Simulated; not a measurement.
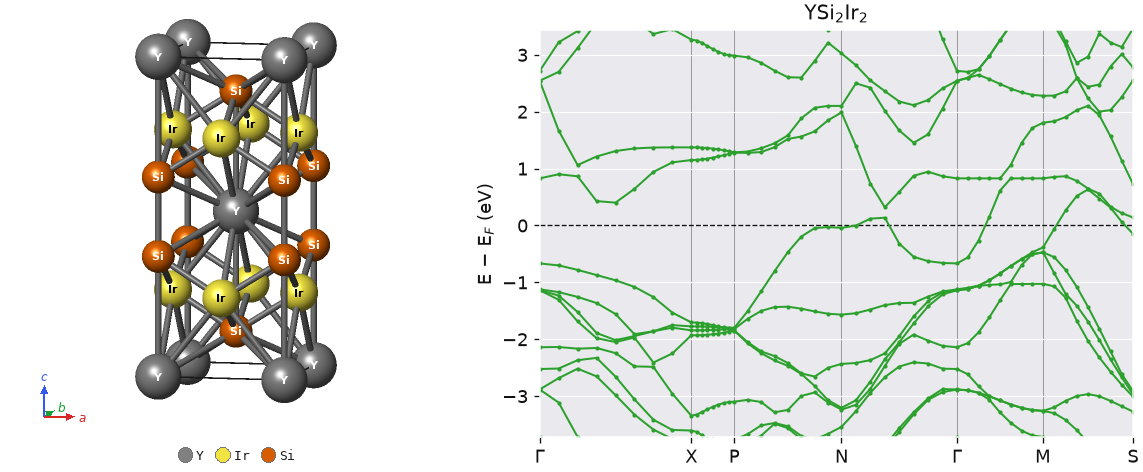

Band structure, beside the structure. Energies are counted from the Fermi level. The path runs straight from each named point to the next.

Calculation on YSi$_{2}$Ir$_{2}$, space group I4/mmm (No. 139), 5 atoms in the cell, a structure borrowed from another compound.

DFT with PBE, PAW plane waves, no spin polarisation, 7×7×5 k mesh, 420 eV cutoff, Fermi-Dirac smearing of 0.015 eV.

Is there a gap at the Fermi level?

A metal: 2 bands cross the Fermi level along this path.

The structure was built from a prototype or by substitution, so it need not be a known phase. The atoms aren't at rest in this cell (largest force 1.0 eV/Å), so the relaxed material can differ. The cell is at 11 GPa in this functional. Spin-orbit coupling is left out, which matters for Ir.

Cost: the run behind this (5 atoms in its input) took 75 s (wall time) on one thread (processor not recorded). The program was a development build.
